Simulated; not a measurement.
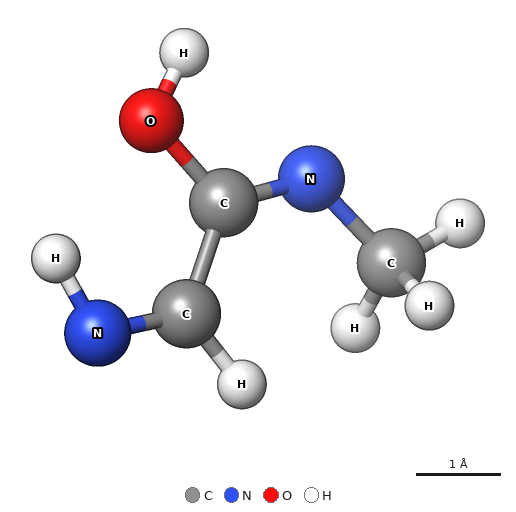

C$_{3}$H$_{6}$N$_{2}$O, before the relaxation. The picture is a ball-and-stick view, seen at a tilt.

The start comes from PBE-D4/def2-SVP.

The calculation used RKS PBE0-D4/def2-TZVP.

Input
```yaml
crystal:
  periodic: [false, false, false]
  atoms:
    - {symbol: C, position_ang: [0.445873, -1.648401, 0.755417]}
    - {symbol: N, position_ang: [1.061720, -0.424495, 0.287570]}
    - {symbol: C, position_ang: [0.372224, 0.539643, -0.197427]}
    - {symbol: O, position_ang: [1.001786, 1.665448, -0.621587]}
    - {symbol: C, position_ang: [-1.109896, 0.620352, -0.378258]}
    - {symbol: N, position_ang: [-1.753583, 1.615221, -0.865952]}
    - {symbol: H, position_ang: [1.230426, -2.335660, 1.129671]}
    - {symbol: H, position_ang: [-0.105515, -2.190303, -0.045929]}
    - {symbol: H, position_ang: [-0.267740, -1.481926, 1.593901]}
    - {symbol: H, position_ang: [1.954362, 1.498077, -0.453956]}
    - {symbol: H, position_ang: [-1.681917, -0.271893, -0.054340]}
    - {symbol: H, position_ang: [-1.070739, 2.358836, -1.115010]}
basis:
  gaussian: {orbitals: def2-TZVP}
hamiltonian: {xc: pbe0, dispersion: d4}
relax: {f_tol: 0.005, max_steps: 150}
```

Run as
```bash
dft run in.yaml --threads 4 --pin off --events-out ev --progress --plain --max-ram 10444MiB
```

Q: Where does the relaxation end?

A: The energy falls by 1.62 kcal/mol in 5 geometry steps. The largest force component goes from 1.2 to 0.0042 eV/Å. The largest move after the best rigid fit is that of N6, 0.047 Å. By element the largest moves are N 0.047 Å, H 0.044 Å, C 0.029 Å, O 0.018 Å. Among the contacts that change: C5–N6 1.281 → 1.263 Å, C1–H7 1.108 → 1.090 Å, C1–H8 1.113 → 1.095 Å, N6–H12 1.040 → 1.022 Å.

The structure at the end:

```xyz
12

C     0.4253   -1.6345    0.7468
N     1.0576   -0.4200    0.2852
C     0.3818    0.5313   -0.1921
O     1.0025    1.6498   -0.6133
C    -1.0908    0.6018   -0.3674
N    -1.7280    1.5797   -0.8491
H     1.1975   -2.3099    1.1144
H    -0.1142   -2.1549   -0.0517
H    -0.2741   -1.4549    1.5703
H     1.9457    1.5071   -0.4582
H    -1.6467   -0.2780   -0.0451
H    -1.0797    2.3275   -1.1056
```

Cost: the PBE0-D4/def2-TZVP relaxation behind this (12 atoms in its input) needed 24 s on 4 threads of Arm Neoverse V1. The host was shared, and the program was a development build.
